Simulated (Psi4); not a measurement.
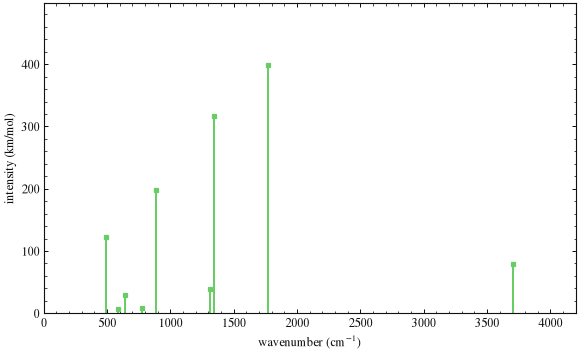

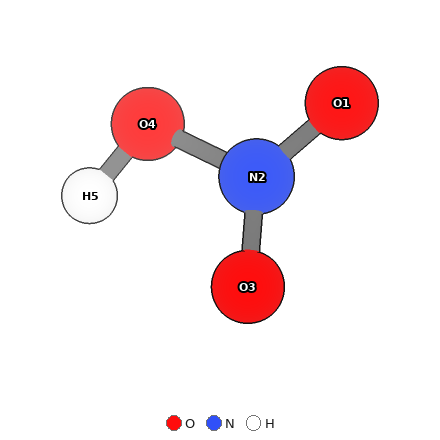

Infrared spectrum of NHO₃, SMILES O=[N+]([O-])O. Unscaled harmonic wavenumbers and double-harmonic intensities, r2SCAN/def2-TZVP in Psi4 1.11, at a geometry relaxed at this level, isolated molecule.

> Which is the highest mode?

3703.0 cm⁻¹ (79.2 km/mol).

> List the modes.

```tsv
cm⁻¹	km/mol
492.5	122.0
585.8	6.7
640.3	28.9
778.2	7.7
889.2	197.6
1313.1	38.3
1347.2	317.5
1772.7	397.9
3703.0	79.2
```

Cost: the Psi4 run behind this (5 atoms in its input) needed 3.5 min of wall time on one thread of Intel Xeon 6975P-C (Granite Rapids). The host was shared with other jobs.
